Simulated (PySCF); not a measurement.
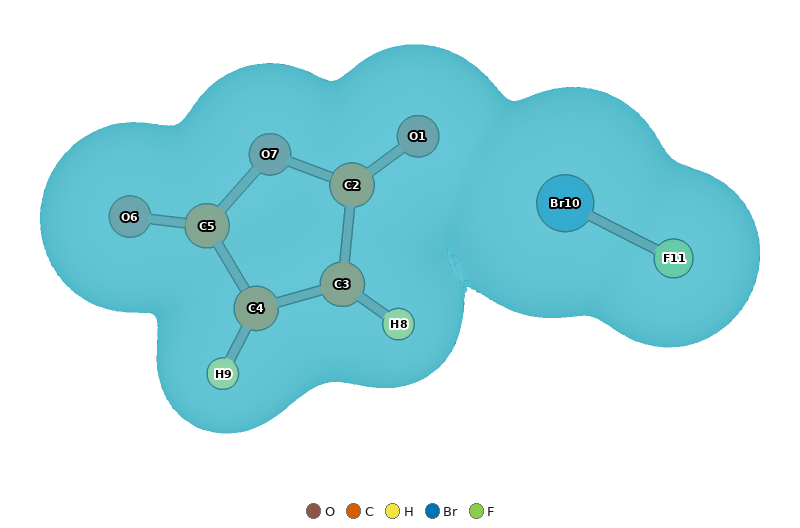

The picture shows: C4H2O3···BrF. Isosurface of the electron density at 0.05 e/Å³ (cyan), seen at a tilt.

Geometry: GFN2-xTB.

The calculation used PySCF, PBE0-D3(BJ)/def2-SVPD, SCF density, gas phase.

Input file:

```
{"job": {"kind": "inter", "xc": "PBE0", "basis": "def2-SVPD", "disp": "d3bj", "pairs": false}, "charge": 0, "multiplicity": 1, "parts": [{"atoms": "0-8", "charge": 0, "multiplicity": 1}, {"atoms": "9-10", "charge": 0, "multiplicity": 1}]}
O     -1.771915    -1.639161    -0.749417
C     -0.838144    -0.964040    -0.411462
C     -0.626663     0.499427    -0.565409
C      0.563925     0.789301    -0.045533
C      1.164130    -0.473622     0.466438
O      2.203754    -0.669757     1.000146
O      0.247199    -1.482343     0.206499
H     -1.357332     1.134880    -1.027594
H      1.073882     1.730427     0.031528
Br    -3.612866    -0.594761    -1.992722
F     -4.946804     0.251720    -2.938835
```

Run with:

```sh
OMP_NUM_THREADS=1 python cluster_run.py task.json out
```

Question: How is the density connected at this value?

Answer: At this value the surface is in one piece. It bridges the sampled Br···O (2.45 Å), C–O (1.18 Å), C–C (1.33 Å) and Br–F (1.84 Å) contacts, where the density stays above the isovalue. On the grid the lowest density along these lines, outside the cores, is 0.24 e/Å³ (Br···O, 2.45 Å), 3 e/Å³ (C–O, 1.18 Å), 2.3 e/Å³ (C–C, 1.33 Å) and 0.9 e/Å³ (Br–F, 1.84 Å).

Time and hardware: the PySCF run behind this (11 atoms in its input) took 62 s of wall time on one thread of Intel Xeon Platinum 8559C, with a peak memory of 0.62 GiB. The host was shared, so the time is rough.
